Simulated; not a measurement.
# Cu$_{9}$N (slab): what the fields show

The calculation's input:

```
crystal:
  lattice:
    - [2.5102290732, 2.5102290732, 0.0]
    - [-2.5102290732, 2.5102290732, 0.0]
    - [0.0, 0.0, 29.2]
  atoms:
    - { symbol: Cu, position: [0.0, 0.0, 0.2568493151] }
    - { symbol: Cu, position: [0.5, 0.5, 0.2568493151] }
    - { symbol: Cu, position: [0.5, 1.0, 0.3176369863] }
    - { symbol: Cu, position: [0.0, 0.5, 0.3176369863] }
    - { symbol: Cu, position: [0.5, 0.5, 0.3784246575] }
    - { symbol: Cu, position: [0.0, 0.0, 0.3784246575] }
    - { symbol: Cu, position: [0.5, 0.0, 0.4392123288] }
    - { symbol: Cu, position: [0.0, 0.5, 0.4392123288] }
    - { symbol: Cu, position: [0.5, 0.5, 0.5] }
    - { symbol: Cu, position: [0.0, 0.0, 0.5] }
    - { symbol: Cu, position: [0.5, 0.0, 0.5607876712] }
    - { symbol: Cu, position: [1.0, 0.5, 0.5607876712] }
    - { symbol: Cu, position: [1.0, 0.0, 0.6215753425] }
    - { symbol: Cu, position: [0.5, 0.5, 0.6215753425] }
    - { symbol: Cu, position: [0.5, 1.0, 0.6823630137] }
    - { symbol: Cu, position: [1.0, 0.5, 0.6823630137] }
    - { symbol: Cu, position: [0.5, 0.5, 0.7431506849] }
    - { symbol: Cu, position: [0.0, 0.0, 0.7431506849] }
    - { symbol: "N", position: [0.5, 0.0, 0.7568493151] }
    - { symbol: "N", position: [0.5, 0.0, 0.2431506849] }
scf:
  occupations: { method: gaussian, width: 0.1 }
output:
  forces: true
  stress: false
  efg: {}
  write_density: true
  write_potential: true
  elf: true
  volumetric_format: npy
hamiltonian:
  xc: pbe
efield:
  axis: 3
  dipole_correction: true
kpoints:
  mp_grid: { grid: [12, 12, 1] }
relax:
  f_tol: 0.005
```

Command:

```sh
dft run input.yaml --threads 4 --pin off --max-ram 10240MiB --backend cpu --events-out ev --progress --plain --runs-dir out
```

The fields are those of the relaxed geometry.

Computed without spin polarisation.

All numbers below come from DFT PBE, scalar-relativistic, plane waves, PAW.

The density is the valence pseudo-density of a PAW calculation; it isn't the true density close to the nuclei.

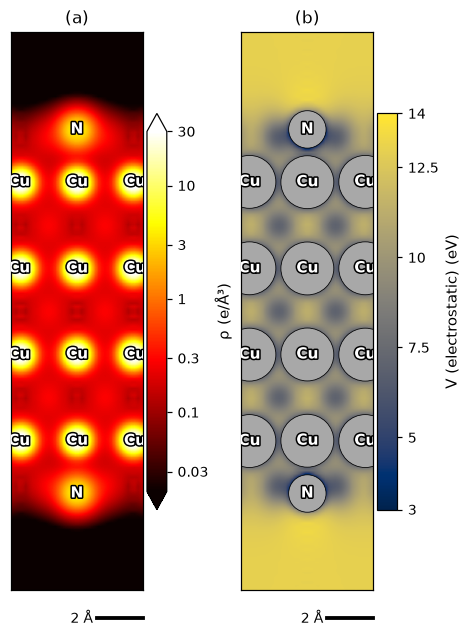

Figure 1. (a) valence electron density; (b) electrostatic potential energy of an electron on the (11̄0) plane of the calculation cell, a cut from vacuum to vacuum. Grey discs cover the atomic cores in the potential map.

### What do the fields say about this system?

The section cuts through Cu and N sites.
The density dies away to nearly zero in the vacuum.
Outside the cores the potential energy rises away from the atoms and is highest in the vacuum; its zero is arbitrary.

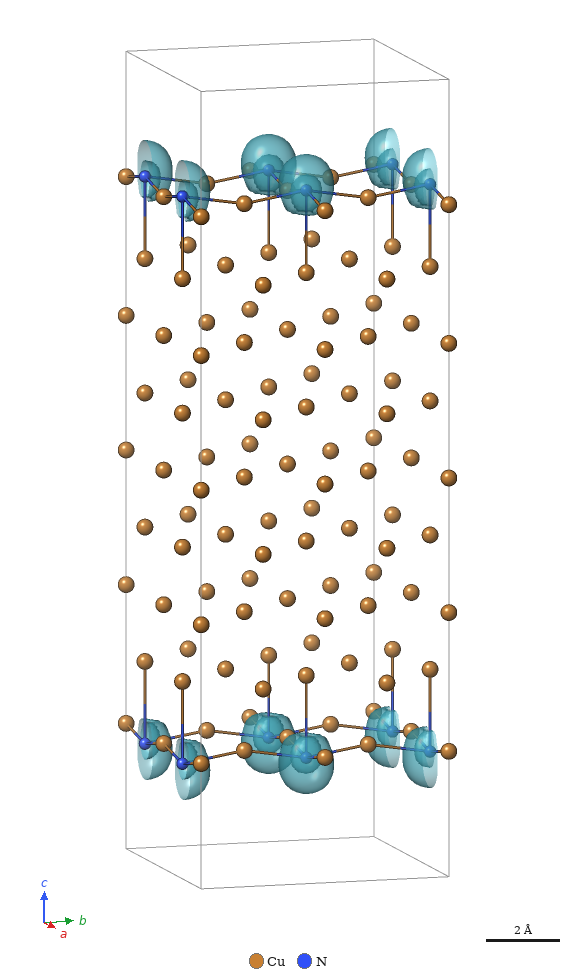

Figure 2. Isosurface of the electron localisation function at 0.7 (cyan), seen slightly off an axis. Core shells and regions of very low density are left out. Sticks mark near contacts.

### Describe the localisation domains.

At this value the surface marks out two regions wrapped around N (the valence shell of each), counted in one cell of 20 atoms. Counts are for one cell; the picture repeats the cell along the surface. Profiles from the grid: Cu–N (1.80 Å): the ELF peaks at about 0.80 in the valence shell of N, 0.6 Å from its nucleus, and is about 0.30 at the midpoint.

### Does the calculation make it a metal, or give it a gap?

It is metallic or semimetallic at this level of theory: no gap opens.

Cost: the PBE relaxation behind this (20 atoms in its input) needed 6.7 min (wall time) on 4 threads of Intel Xeon Platinum 8375C (Ice Lake), with a peak memory of 3.2 GiB. The host was shared with other jobs. The program was a development build.
